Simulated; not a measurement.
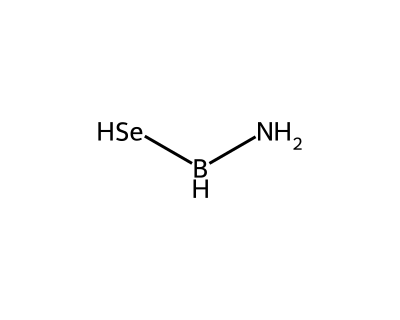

The computed structure is the end point of a PBE0-D4/def2-TZVP optimisation. No frequency run is at hand to confirm it as a minimum. Level of theory: RKS B3LYP-D4/def2-TZVPP.

Estimate the dispersion correction.

Answer. −17.7 kJ/mol.

Time and hardware: the B3LYP-D4/def2-TZVPP run behind this (7 atoms in its input) took 2.1 s of wall time on 2 threads of AMD EPYC 7R32. The host was shared, so the time is rough. The program was a development build.
